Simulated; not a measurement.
# What other settings do to the phonons of Sn2SeO (built on the sites of a database entry of SnSe)

Which inputs matter for the phonons of Sn2SeO (built on the sites of a database entry of SnSe), and which break the run?

Method: DFT LDA, scalar-relativistic, plane waves, PAW.

The structure was built from a prototype and need not be the compound's stable phase.

**1. Starting point**

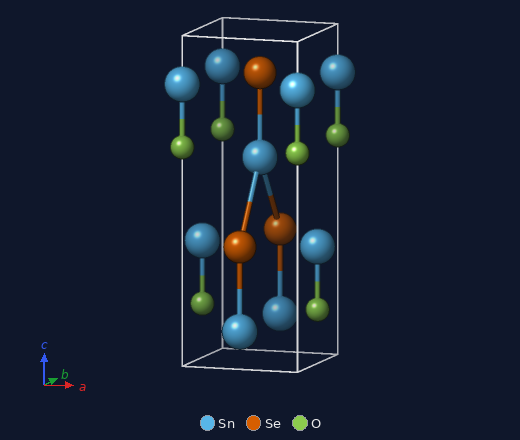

The cell as given, slightly off an axis (tin blue, selenium orange, oxygen green). This picture shows the conventional cell, with its axes. Some periodic images of atoms are drawn too.

Structure file:

```cif
data_structure
_symmetry_space_group_name_H-M 'Amm2'
_symmetry_Int_Tables_number 38
_cell_length_a 3.8966
_cell_length_b 3.9697
_cell_length_c 10.7070
_cell_angle_alpha 90.000
_cell_angle_beta 90.000
_cell_angle_gamma 90.000
_cell_volume 165.62
loop_
_atom_site_label
_atom_site_type_symbol
_atom_site_symmetry_multiplicity
_atom_site_Wyckoff_symbol
_atom_site_fract_x
_atom_site_fract_y
_atom_site_fract_z
_atom_site_occupancy
Sn1 Sn 2 b 0.50000 0.00000 0.11408 1
Sn2 Sn 2 a 0.00000 0.50000 0.35323 1
Se1 Se 2 b 0.50000 0.00000 0.37003 1
O1 O 2 a 0.00000 0.50000 0.16267 1
```

**2. Linear response at the zone centre**

The cell comes from relaxations at this level that are not shown. The zone centre is the only wavevector solved here; it holds the modes that light can see, as far as symmetry allows. No field response is asked, since the mesh shows no gap.

Contents of input.yaml:

```yaml
crystal:
  lattice:
    - [1.9848302533, -5.3535176757, 0.0]
    - [1.9848302533, 5.3535176757, 0.0]
    - [0.0, 0.0, 3.8965696267]
  atoms:
    - { symbol: Sn, position: [0.8859245316, 0.1140754684, 0.25] }
    - { symbol: Sn, position: [0.1467730621, 0.8532269379, 0.75] }
    - { symbol: Se, position: [0.6299681495, 0.3700318505, 0.25] }
    - { symbol: O, position: [0.3373342566, 0.6626657434, 0.75] }
kpoints:
  mp_grid: { grid: [12, 12, 12] }
hamiltonian:
  xc: lda
scf:
  occupations: { method: methfessel_paxton, width: 0.2 }
output:
  eigenvalues: true
phonons:
  method: dfpt
```

The run is started by

```console
> dft run input.yaml --threads 8 --pin off --max-ram 14336MiB --backend cpu --events-out ev --progress --plain --runs-dir out
```

Numbers of over 12 decimals in the logs are rounded to 6 here.

Log:

```text
zone centre: on kpoints.mp_grid the ground state, and the responses unless they are solved on pairs of k-points, stand on 301 of the mesh's 1728 k-points, reduced under 4 symmetry operations, with k and −k counted as one. Each operation leaves every solved displacement unchanged or reverses it
Engine: dft, aarch64-unknown-linux-gnu
Pseudopotentials: kind: paw
Pseudopotential: Sn, paw, valence charge 14, recommended cutoff 420 eV (normal), Sn.paw
Pseudopotential: Se, paw, valence charge 16, recommended cutoff 420 eV (normal), Se.paw
Pseudopotential: O, paw, valence charge 6, recommended cutoff 420 eV (normal), O.paw
Functional definition: SPW92
  exchange = slater_x
  correlation = pw_c
Crystal: 4 atoms, lattice volume = 82.809 Å³
Basis set: ecut = 420 eV, 1635 PW (Γ), exchange–correlation on 80×80×60 points (8 copies of the dense FFT grid, shifted against one another)
Bands: 30, of which v1, the nominal top of the filled ones, is band 25 counted from 1 (24 counted from 0)
Symmetry: 4 space group operations
k-points: 301 of 1728 (time reversal used)
Non-local potential: Sn, projectors of the file, l = 0: 2, l = 1: 2, l = 2: 2, l = 3: 2
Non-local potential: Se, projectors of the file, l = 0: 2, l = 1: 2, l = 2: 3, l = 3: 1
Non-local potential: O, projectors of the file, l = 0: 2, l = 1: 2, l = 2: 1
PAW form: soft (Blöchl's): semilocal exchange-correlation on the pseudo side does not see the compensation charge
PAW frozen core: Sn, regenerated for the run's functional, and the local potential with it (the file was generated under x = pbe(κ = 0.804, μ = 0.219515), c = pbe(β = 0.066725))
PAW frozen core: Se, regenerated for the run's functional, and the local potential with it (the file was generated under x = pbe(κ = 0.804, μ = 0.219515), c = pbe(β = 0.066725))
PAW frozen core: O, regenerated for the run's functional, and the local potential with it (the file was generated under x = pbe(κ = 0.804, μ = 0.219515), c = pbe(β = 0.066725))
PAW one-centre angular grid: Sn, 590 points (default); XC on 64 Gauss nodes
PAW one-centre angular grid: Se, 590 points (default); XC on 64 Gauss nodes
PAW one-centre angular grid: O, 110 points (default); XC on 64 Gauss nodes
Initial density: superposition of atomic densities (neutral atoms: chi_scale 0, normalization atom), corrected by the library's trained network
Initial wavefunctions: pseudopotential atomic-orbital guess
Functional: x = slater, c = lda
SCF iter   1: F=—  HF=-17697.152764 eV  |F-HF|=—  |Δ(HF+E_count)|=         —  Δρ=1.52e-2  dr2=2.01e-1  ethr=1.77e-3  ⟨swp⟩=6.3  Hψ=39427  notcnv=0
preconditioner: auto → Kerker (q_TF=auto, 2.508 Å⁻¹)  [metal: Δε(μ)=0.031 eV  Ē_g=16.939 eV  σ=0.200 eV  W_gap=0.13  n_scr=26 (ndim 8)  ℏωp=25.8 eV  f_vac=0.005  D(μ)=0.31/eV (n_scr^D=0)]
SCF iter   2: F=—  HF=-17697.121106 eV  |F-HF|=—  |Δ(HF+E_count)|=   3.17e-2  S|Δr|=    0.00e0  Δρ=6.52e-3  dr2=4.36e-2  ethr=4.02e-4  ⟨swp⟩=1.0  Hψ=11438  notcnv=0
SCF iter   3: F=—  HF=-17697.113181 eV  |F-HF|=—  |Δ(HF+E_count)|=   7.92e-3  S|Δr|=    0.00e0  Δρ=1.14e-3  dr2=1.53e-3  ethr=8.72e-5  ⟨swp⟩=2.0  Hψ=9996  notcnv=0
SCF iter   4: F=—  HF=-17697.112789 eV  |F-HF|=—  |Δ(HF+E_count)|=   3.92e-4  S|Δr|=    0.00e0  Δρ=2.80e-4  dr2=1.00e-4  ethr=3.05e-6  ⟨swp⟩=3.0  Hψ=16571  notcnv=0
SCF iter   5: F=—  HF=-17697.112733 eV  |F-HF|=—  |Δ(HF+E_count)|=   5.65e-5  S|Δr|=    0.00e0  Δρ=1.27e-4  dr2=2.45e-5  ethr=2.00e-7  ⟨swp⟩=2.0  Hψ=16379  notcnv=0
SCF iter   6: F=—  HF=-17697.112726 eV  |F-HF|=—  |Δ(HF+E_count)|=   6.94e-6  S|Δr|=    0.00e0  Δρ=5.11e-5  dr2=4.10e-6  ethr=4.90e-8  ⟨swp⟩=2.1  Hψ=16113  notcnv=0
SCF iter   7: F=—  HF=-17697.112725 eV  |F-HF|=—  |Δ(HF+E_count)|=   5.72e-7  S|Δr|=    0.00e0  Δρ=1.75e-5  dr2=4.57e-7  ethr=8.20e-9  ⟨swp⟩=2.0  Hψ=16412  notcnv=0
SCF iter   8: F=—  HF=-17697.112725 eV  |F-HF|=—  |Δ(HF+E_count)|=   1.06e-7  S|Δr|=    0.00e0  Δρ=5.65e-6  dr2=5.00e-8  ethr=9.13e-10  ⟨swp⟩=2.0  Hψ=16411  notcnv=0
SCF iter   9: F=—  HF=-17697.112725 eV  |F-HF|=—  |Δ(HF+E_count)|=   1.21e-8  S|Δr|=    0.00e0  Δρ=1.77e-6  dr2=6.62e-9  ethr=1.00e-10  ⟨swp⟩=2.0  Hψ=16396  notcnv=0
SCF iter  10: F=—  HF=-17697.112725 eV  |F-HF|=—  |Δ(HF+E_count)|=   1.47e-9  S|Δr|=    0.00e0  Δρ=6.13e-7  dr2=5.58e-10  ethr=1.32e-11  ⟨swp⟩=2.0  Hψ=15923  notcnv=0
SCF iter  11: F=—  HF=-17697.112725 eV  |F-HF|=—  |Δ(HF+E_count)|=  1.82e-10  S|Δr|=    0.00e0  Δρ=2.30e-7  dr2=9.84e-11  ethr=1.12e-12  ⟨swp⟩=2.0  Hψ=14902  notcnv=0
SCF iter  12: F=—  HF=-17697.112725 eV  |F-HF|=—  |Δ(HF+E_count)|=  2.55e-11  S|Δr|=    0.00e0  Δρ=9.15e-8  dr2=1.21e-11  ethr=1.00e-12  ⟨swp⟩=1.0  Hψ=8880  notcnv=0
SCF iter  13: F=-17697.112725 eV  HF=-17697.112725 eV  |F-HF|=0.00e0  |Δ(HF+E_count)|=  7.28e-12  S|Δr|=    0.00e0  Δρ=3.08e-8  dr2=1.24e-12  ethr=1.00e-12  ⟨swp⟩=8.4  Hψ=40997  notcnv=0
SCF 1 converged in 13 iterations: F = -17697.112725 eV  dr2 = 1.24e-12
  greatest PAW one-centre occupation: 1.000 electrons in one spin orbital (limit 2), on the Se atom at site 2 (counted from 0), in its partial waves of l = 2
DFPT response loops at Γ: preconditioner auto → Kerker (q_TF=auto, 2.508 Å⁻¹) (partly filled bands, converged f_vac=0.002); β = 1.00, the filter's whole step (`scf.mixing.beta` (0.50) is not read by the response loops under this deck's `scf.mixing.preconditioner`; to damp them name `kerker` or `kerker_dos`, under which they read `scf.mixing.beta`, and type it under 1.00, their step now; both keys bind the ground state too); Broyden in place of MSR1
SCF converged after 13 iterations
Stability not checked: this state was not tested for a lower state beside it, because cold or Methfessel-Paxton smearing, or corrected tetrahedra, fill the levels in a way that the test cannot read (fill_not_monotonic; see scf.lower_state_search)
Free energy (F): -17697.112725 eV
Harris-Foulkes:  -17697.112725 eV  (|F-HF|=0.00e0)
Internal energy: -17697.115269 eV  (E = F + TS)
E sigma→0 (E₀):  -17697.113361 eV
Entropy (-TS):   0.002544 eV (0.636 meV/atom)
Fermi energy:    10.220135 eV
--- Per-component energies (eV) ---
  E_band       = -536.079688
  E_kinetic    = 666.739439
  E_local      = -4414.705914  (includes V_loc(G=0)·N_el)
  E_nonlocal   = -595.720285
  E_hartree    = 2361.740507
  E_xc         = -936.084711
  E_vxc        = -390.980243  (∫ρ·V_xc dr)
  E_paw        = -9958.405928  (= ΣΔE_a)
  E_vpaw       = -524.895445  (= ΣTr[D̂ρ^β])
  E_aug_tail   = 0.001719  (compensation charges beyond the density's cutoff)
  E_ewald      = -4823.844175
  E_core_change = 3.164080  (= ΣΔE_core)
  E_smearing   = 0.002544  (= −TS)
  E_closure    = 0.000000  (closes the sum)
  Σ components = -17697.112725   (vs F -17697.112725, Δ=0.00e0)
--- Band table (eV; the first three rows and the last of 301) ---
  k-point 0: bands = [... 21 lower, 6.0492, 7.1378, 7.7439, 8.5230, 13.2970, 13.4132, 14.1353, 14.2510, ... 1 higher]
  k-point 1: bands = [... 21 lower, 6.1183, 7.1701, 7.7522, 8.6114, 13.3491, 13.3661, 13.8828, 14.3000, ... 1 higher]
  k-point 2: bands = [... 21 lower, 6.3994, 7.2621, 7.7763, 8.8352, 12.9119, 13.1692, 13.9565, 14.1130, ... 1 higher]
  k-point 300: bands = [... 21 lower, 7.5266, 7.5329, 8.4814, 8.9778, 11.5119, 11.8538, 12.1433, 12.5128, ... 1 higher]
--- Phonons (Γ-DFPT): 12 representative perturbations + reference, on 301 of 1728 k-points (Σ response iterations 38) ---
  k mesh reduced under 4 symmetry operations, with k and −k counted as one. Each operation leaves every solved displacement unchanged or reverses it
  ASR residual: 1.354e-5 → 0.000e0 eV/Å²; symmetrization residual: 3.585e-6 eV/Å²
  ASR residual per site (eV/Å²): 9.76e-6 1.10e-5 5.61e-6 1.35e-5
  Γ frequencies (cm⁻¹): -177.91 -169.21 0.00 0.00 0.00 98.92 99.19 100.14 134.44 149.66 153.20 474.78
  non-analytic LO–TO correction: not included (Born effective charges unavailable; polar crystals: no LO–TO splitting at Γ)
```

Wall time 4.6 min (8 threads of Arm Neoverse N1, shared host); peak memory 2.8 GiB; 33 min of CPU time.

This step gave:

- volume per atom: 20.70 Å³
- gap on the k-mesh: 0 eV
- sum-rule residual before enforcement: 1.35e-5 eV/Å²
- point group: mm2
- highest optical mode at the zone centre (no LO-TO term): 474.8 cm⁻¹
- lowest optical zone-centre mode: -177.9 cm⁻¹

Patterns of degenerate modes are one choice out of their space. Modes at Γ, with each element's share of the kinetic energy (negative means imaginary):

| mode | frequency (cm⁻¹) | symmetry | Sn % | Se % | O % |
| --- | --- | --- | --- | --- | --- |
| 1 | -177.9 | B1 | 30 | 4 | 66 |
| 2 | -169.2 | B2 | 31 | 3 | 66 |
| 3 | 0.0 | acoustic | 71 | 24 | 5 |
| 4 | 0.0 | acoustic | 71 | 24 | 5 |
| 5 | 0.0 | acoustic | 71 | 24 | 5 |
| 6 | 98.9 | B1 | 55 | 16 | 28 |
| 7 | 99.2 | A1 | 50 | 46 | 4 |
| 8 | 100.1 | B2 | 73 | 2 | 25 |
| 9 | 134.4 | A1 | 68 | 30 | 2 |
| 10 | 149.7 | B1 | 43 | 56 | 0 |
| 11 | 153.2 | B2 | 24 | 71 | 4 |
| 12 | 474.8 | A1 | 10 | 0 | 89 |

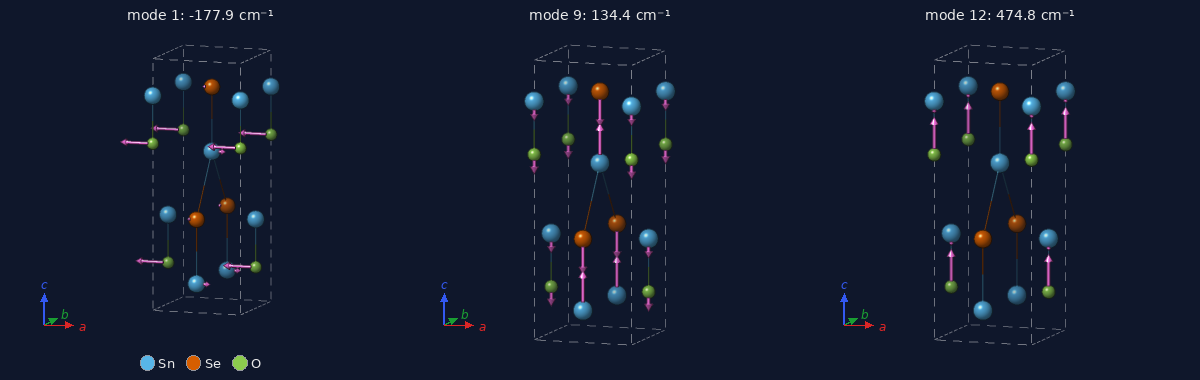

Displacement patterns of modes 1, 9 and 12 at Γ; arrows are exaggerated. Some periodic images of atoms are drawn too.

Before it was imposed, the acoustic sum rule was missed by 1.4e-5 eV/Å². Small misses are needed for a sound result but don't prove that mesh and cutoff are converged. The lowest optical mode is imaginary, 177.9i cm⁻¹, so the energy falls along it.

**3. Test: a path without a q mesh**

The change under test: a path without a q mesh. Against the base run the input also has a cap on SCF iterations.

Edit input.yaml of step 2 so:

```diff
@@ -16,2 +16,3 @@
   occupations: { method: methfessel_paxton, width: 0.2 }
+  max_iter: 70
 output:
@@ -20 +21,2 @@
   method: dfpt
+  qpath: { path: [[0, 0, 0], [0.5, 0, 0]], npoints: 10 }
```

Log:

```text
Error: invalid value for `phonons.qpath`: set with method: dfpt but no qmesh — the dispersion is interpolated from the force constants that qmesh's solves give; without qmesh the run has at most the zone centre's force constants, and it interpolates nothing from them; set qmesh ([4, 4, 4], say), the mesh of wave vectors that is solved, alongside qpath
```

The job ended after 0.03 s (8 threads; peak memory 0.034 GiB).

The input was rejected at the start.

The program's message: “Error: invalid value for `phonons.qpath`: set with method: dfpt but no qmesh — the dispersion is interpolated from the force constants that qmesh's solves give; without qmesh the run has at most the z …”

The fault put into the input: a path without a q mesh.

**4. Test: a typed displacement of 0.0005 Å**

The change under test: a typed displacement of 0.0005 Å. A short step drowns in force noise and a long one picks up anharmonic terms. Against the base run the input also has finite displacements, to which this key belongs, in place of linear response, in the unit cell.

Edit input.yaml of step 3 so:

```diff
@@ -16,3 +16,2 @@
   occupations: { method: methfessel_paxton, width: 0.2 }
-  max_iter: 70
 output:
@@ -20,3 +19,4 @@
 phonons:
-  method: dfpt
-  qpath: { path: [[0, 0, 0], [0.5, 0, 0]], npoints: 10 }
+  method: fd
+  supercell: [1, 1, 1]
+  amplitude: 0.0005
```

Log:

```text
[...]
Crystal: 4 atoms, lattice volume = 82.809 Å³
Basis set: ecut = 420 eV, 1635 PW (Γ)
Bands: 30, of which v1, the nominal top of the filled ones, is band 25 counted from 1 (24 counted from 0)
[... 1 set-up line as in the run before ...]
k-points: 301 of 1728 (time reversal used)
[...]
SCF iter   1: F=—  HF=-17697.152763 eV  |F-HF|=—  |Δ(HF+E_count)|=         —  Δρ=1.52e-2  dr2=2.01e-1  ethr=1.77e-3  ⟨swp⟩=6.3  Hψ=39427  notcnv=0
[...]
SCF iter  13: F=-17697.112725 eV  HF=-17697.112725 eV  |F-HF|=0.00e0  |Δ(HF+E_count)|=    0.00e0  S|Δr|=    0.00e0  Δρ=3.08e-8  dr2=1.24e-12  ethr=1.00e-12  ⟨swp⟩=8.4  Hψ=40993  notcnv=0
SCF 1 converged in 13 iterations: F = -17697.112725 eV  dr2 = 1.24e-12
[...]
Symmetry: 2 space group operations
k-points: 518 of 1728 (time reversal used)
[...]
iter 1 solved again at ethr=1.24e-9 eV; its pass at ethr=3.10e-3 eV (dr2=6.19e-7 eV) is discarded
[...]
SCF iter   6: F=-17697.112724 eV  HF=-17697.112724 eV  |F-HF|=3.64e-12  |Δ(HF+E_count)|=  3.64e-12  S|Δr|=    0.00e0  Δρ=1.56e-8  dr2=2.04e-13  ethr=1.00e-12  ⟨swp⟩=4.0  Hψ=65867  notcnv=0
SCF 2 converged in 6 iterations: F = -17697.112724 eV  dr2 = 2.04e-13
k-points: 476 of 1728 (time reversal used)
[...]
SCF iter   9: F=-17697.112724 eV  HF=-17697.112724 eV  |F-HF|=3.64e-12  |Δ(HF+E_count)|=    0.00e0  S|Δr|=    0.00e0  Δρ=4.98e-9  dr2=3.10e-14  ethr=1.00e-12  ⟨swp⟩=4.5  Hψ=52291  notcnv=0
SCF 3 converged in 9 iterations: F = -17697.112724 eV  dr2 = 3.10e-14
[...]
SCF iter   3: F=-17697.112723 eV  HF=-17697.112723 eV  |F-HF|=0.00e0  |Δ(HF+E_count)|=    0.00e0  S|Δr|=    0.00e0  Δρ=1.11e-8  dr2=1.86e-13  ethr=1.00e-12  ⟨swp⟩=3.8  Hψ=58029  notcnv=0
SCF 4 converged in 3 iterations: F = -17697.112723 eV  dr2 = 1.86e-13
[...]
SCF iter   7: F=-17697.112725 eV  HF=-17697.112725 eV  |F-HF|=3.64e-12  |Δ(HF+E_count)|=  3.64e-12  S|Δr|=    0.00e0  Δρ=6.64e-9  dr2=5.80e-14  ethr=1.00e-12  ⟨swp⟩=5.0  Hψ=52261  notcnv=0
SCF 5 converged in 7 iterations: F = -17697.112725 eV  dr2 = 5.80e-14
[...]
SCF iter   9: F=-17697.112724 eV  HF=-17697.112724 eV  |F-HF|=3.64e-12  |Δ(HF+E_count)|=  3.64e-12  S|Δr|=    0.00e0  Δρ=5.34e-9  dr2=3.10e-14  ethr=1.00e-12  ⟨swp⟩=5.0  Hψ=49676  notcnv=0
SCF 6 converged in 9 iterations: F = -17697.112724 eV  dr2 = 3.10e-14
[...]
SCF iter   4: F=-17697.112724 eV  HF=-17697.112724 eV  |F-HF|=7.28e-12  |Δ(HF+E_count)|=    0.00e0  S|Δr|=    0.00e0  Δρ=5.13e-9  dr2=3.64e-14  ethr=1.00e-12  ⟨swp⟩=5.0  Hψ=50836  notcnv=0
SCF 7 converged in 4 iterations: F = -17697.112724 eV  dr2 = 3.64e-14
[...]
SCF iter   8: F=-17697.112724 eV  HF=-17697.112724 eV  |F-HF|=0.00e0  |Δ(HF+E_count)|=    0.00e0  S|Δr|=    0.00e0  Δρ=9.95e-9  dr2=7.46e-14  ethr=1.00e-12  ⟨swp⟩=5.0  Hψ=58316  notcnv=0
SCF 8 converged in 8 iterations: F = -17697.112724 eV  dr2 = 7.46e-14
[...]
SCF iter   8: F=-17697.112724 eV  HF=-17697.112724 eV  |F-HF|=0.00e0  |Δ(HF+E_count)|=    0.00e0  S|Δr|=    0.00e0  Δρ=1.17e-8  dr2=1.27e-13  ethr=1.00e-12  ⟨swp⟩=5.0  Hψ=55692  notcnv=0
SCF 9 converged in 8 iterations: F = -17697.112724 eV  dr2 = 1.27e-13
[...]
SCF iter   3: F=-17697.112724 eV  HF=-17697.112724 eV  |F-HF|=7.28e-12  |Δ(HF+E_count)|=  7.28e-12  S|Δr|=    0.00e0  Δρ=1.11e-8  dr2=1.92e-13  ethr=1.00e-12  ⟨swp⟩=4.0  Hψ=56702  notcnv=0
SCF 10 converged in 3 iterations: F = -17697.112724 eV  dr2 = 1.92e-13
[...]
SCF iter   6: F=-17697.112725 eV  HF=-17697.112725 eV  |F-HF|=0.00e0  |Δ(HF+E_count)|=  3.64e-12  S|Δr|=    0.00e0  Δρ=9.64e-9  dr2=7.25e-14  ethr=1.00e-12  ⟨swp⟩=5.0  Hψ=52828  notcnv=0
SCF 11 converged in 6 iterations: F = -17697.112725 eV  dr2 = 7.25e-14
[...]
SCF iter   8: F=-17697.112725 eV  HF=-17697.112725 eV  |F-HF|=0.00e0  |Δ(HF+E_count)|=    0.00e0  S|Δr|=    0.00e0  Δρ=8.95e-9  dr2=1.03e-13  ethr=1.00e-12  ⟨swp⟩=5.0  Hψ=50900  notcnv=0
SCF 12 converged in 8 iterations: F = -17697.112725 eV  dr2 = 1.03e-13
[...]
SCF iter   3: F=-17697.112724 eV  HF=-17697.112724 eV  |F-HF|=0.00e0  |Δ(HF+E_count)|=    0.00e0  S|Δr|=    0.00e0  Δρ=1.09e-8  dr2=1.90e-13  ethr=1.00e-12  ⟨swp⟩=3.9  Hψ=57446  notcnv=0
SCF 13 converged in 3 iterations: F = -17697.112724 eV  dr2 = 1.90e-13
SCF converged after 13 iterations
[...]
Free energy (F): -17697.112725 eV
[...]
Internal energy: -17697.115268 eV  (E = F + TS)
E sigma→0 (E₀):  -17697.113360 eV
Entropy (-TS):   0.002544 eV (0.636 meV/atom)
Fermi energy:    10.220135 eV
[...]
--- Forces (eV/Å), atoms counted from 1 ---
  atom   1  Sn     0.00000000     0.00030846     0.00000000
  atom   2  Sn     0.00000000     0.00016994    -0.00000000
  atom   3  Se     0.00000000     0.00011511    -0.00000000
  atom   4  O     -0.00000000    -0.00059287    -0.00000000
  max |Σ_I F_I| component: 6.41e-7 eV/Å
--- Band table (eV; the first three rows and the last of 301) ---
  k-point 0: bands = [... 21 lower, 6.0492, 7.1378, 7.7439, 8.5230, 13.2970, 13.4132, 14.1353, 14.2510, ... 1 higher]
  k-point 1: bands = [... 21 lower, 6.1183, 7.1701, 7.7522, 8.6114, 13.3491, 13.3661, 13.8828, 14.3000, ... 1 higher]
  k-point 2: bands = [... 21 lower, 6.3994, 7.2621, 7.7763, 8.8352, 12.9119, 13.1692, 13.9565, 14.1130, ... 1 higher]
  k-point 300: bands = [... 21 lower, 7.5266, 7.5329, 8.4814, 8.9778, 11.5119, 11.8538, 12.1433, 12.5128, ... 1 higher]
--- Phonons: 12 displaced members + reference (amplitude 0.0005 Å, Σ member SCF iterations 74) ---
  symmetry images taken by strict's conditions (phonons.symmetry_images: auto; settled by no image being taken that strict refuses)
  ASR residual: 5.574e-4 → 0.000e0 eV/Å²; symmetrization residual: 1.539e-4 eV/Å²
  largest component of a force at the reference: 5.9e-4 eV/Å
  ASR residual per site (eV/Å²): 1.19e-4 5.57e-4 3.53e-4 3.62e-4
[...]
density of states and harmonic sums: on the 17×17×16 q-mesh, interpolated from the force constants of a 1×1×1 supercell (no non-analytic term)
  largest difference from the sums on the solved wave vectors: F 4.12e-1 eV, S 5.37e-4 and C_V 1.41e-4 eV/K
  zero-point energy: 0.075030 eV/cell   skipped modes (ω ≤ 0): 2561, of them read as no rigid motion or as one in doubt: 2558 (3.545e0 modes/cell left out, lowest -179.37 cm⁻¹)   left out of the sums: 2.95e-1 of the cell's modes: C_V's classical limit lies that fraction below 3 k_B per atom; for a crystal, a wire or a layer, F and S can be off by more, and a phonons.interpolated_qmesh denser along its periods is the remedy for the sampling
```

It took 4.9 min on 8 threads; peak memory 1.4 GiB; 38 min of CPU time.

Numbers from this step:

```
sum-rule residual before enforcement : 5.57e-4 eV/Å²
```

Patterns of degenerate modes are one choice out of their space. Modes at Γ, with each element's share of the kinetic energy (negative means imaginary):

(Unchanged from step 2.)

With finite displacements and a typed displacement of 0.0005 Å in place of linear response, the modes at Γ move by less than 0.1 cm⁻¹.

**5. Results**

```json
{"highest optical mode at the zone centre (no LO-TO term), base": "475 cm⁻¹", "lowest optical zone-centre mode, base": "-178 cm⁻¹", "highest optical mode at the zone centre (no LO-TO term), a typed displacement of 0.0005 Å": "475 cm⁻¹", "lowest optical zone-centre mode, a typed displacement of 0.0005 Å": "-178 cm⁻¹"}
```

What this shows: With a path without a q mesh the run was refused at the start: a path without a q mesh. With finite displacements and a typed displacement of 0.0005 Å in place of linear response, the modes at Γ move by less than 0.1 cm⁻¹. The base run itself has imaginary modes: it ran to its end, but the structure is not a minimum. With no gap, or one that is small against the smearing, the frequencies hang on the k mesh and the smearing, most of all near Kohn anomalies. Spin-orbit coupling is left out, which can matter for the heavy elements here. The starting cell was built on a prototype and not taken from a measurement, so the phase need not exist. These are harmonic frequencies at zero temperature: anharmonic shifts, linewidths and thermal expansion are left out.

[Logs are printed without paths, hosts, clocks, repeated set-up lines and the standing remarks that a program may print on its own settings, such as how far it seeks lower states.]

[Hosts, paths, dates, database ids (printed as entryN), source tags and the programs' standing remarks are cut or masked in the printed files.]
